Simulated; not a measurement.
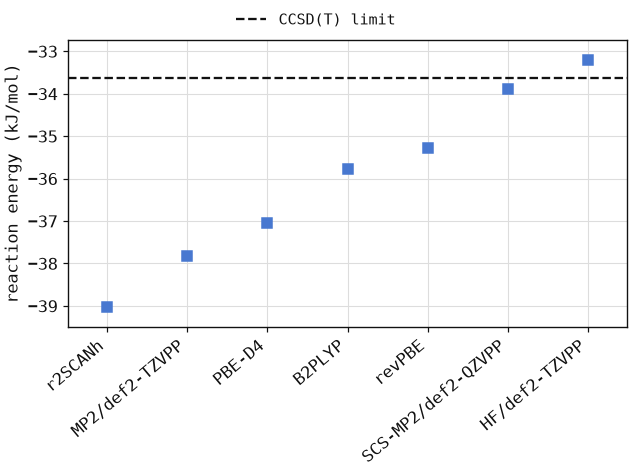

Electronic reaction energy of BSnH₅O ([BH2][SnH2][OH]) + AsH₃ ([AsH3]) → BAsH₄ (B[AsH2]) + SnH₄O ([OH][SnH3]) (SMILES in brackets) at several levels (functionals in def2-TZVPP unless a basis is named), isolated molecules at PBE0-D4 triple-zeta geometries, minima by their frequencies, no zero-point or thermal terms. The line is frozen-core CCSD(T) at the basis limit (MP2 extrapolated from triple and quadruple zeta, plus CCSD(T) less MP2 in a smaller set). B2PLYP holds a correlation term that converges slowly with the basis, so part of the distance to the limit is basis error. No dispersion term is added to r2SCANh, B2PLYP and revPBE. The distance of MP2/def2-TZVPP and SCS-MP2/def2-QZVPP to the limit includes basis error. Core potentials past Kr.

Which level comes closest to the line (CCSD(T) limit), and which misses most?

Closest SCS-MP2/def2-QZVPP (−33.9 kJ/mol), against −33.6 kJ/mol; farthest r2SCANh (−39.0 kJ/mol).

What range do the values span, the line included?

From −39.0 kJ/mol (r2SCANh) to −33.2 kJ/mol (HF/def2-TZVPP).

Note: no scalar relativity up to krypton; outer-core shells are correlated without core-valence functions, which makes the correlated values less sure; spin-orbit coupling is left out, and with Sn it can shift these values.
